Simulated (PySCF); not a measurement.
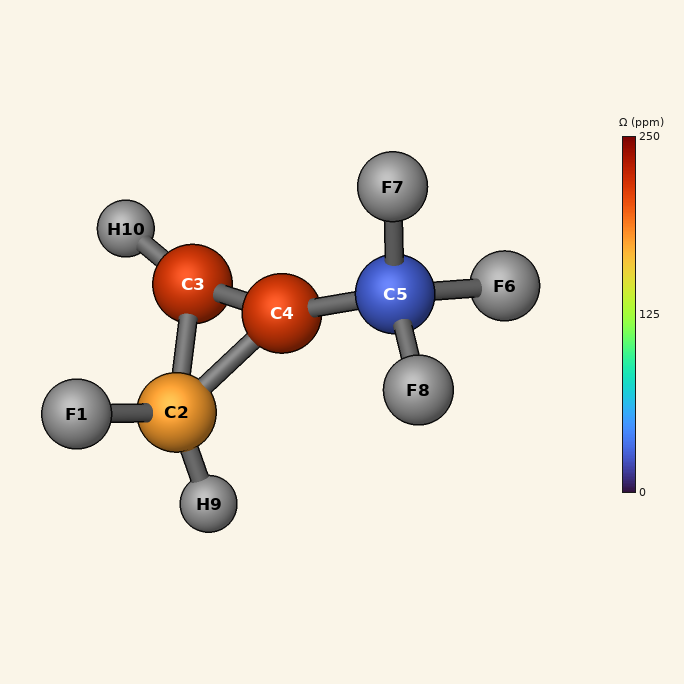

The C atoms are coloured by the span of their shielding tensor. Geometry: a frame of a GFN2-xTB molecular-dynamics simulation, not a minimum. Method: GIAO PBE0/pcSseg-1 NMR shielding, non-relativistic, gas phase (PySCF 2.14.0). Principal shieldings σ11 ≤ σ22 ≤ σ33, span Ω = σ33 − σ11, skew κ = 3(σiso − σ22)/Ω.

Give the shielding tensors of the C atoms.

```csv
atom,σ11,σ22,σ33,σiso,Ω,κ
C2,67.0,72.1,243.7,127.6,176.7,0.94
C3,−36.3,21.3,177.9,54.3,214.2,0.46
C4,−44.4,27.1,168.7,50.4,213.1,0.33
C5,51.3,62.0,78.7,64.0,27.4,0.22
```

Shieldings and span in ppm.

The PBE0/pcSseg-1 NMR shielding run behind this (10 atoms in its input) took 12 s of wall time on one thread of Intel Xeon Platinum 8488C, with a peak memory of 0.73 GiB. The host was shared with other jobs.
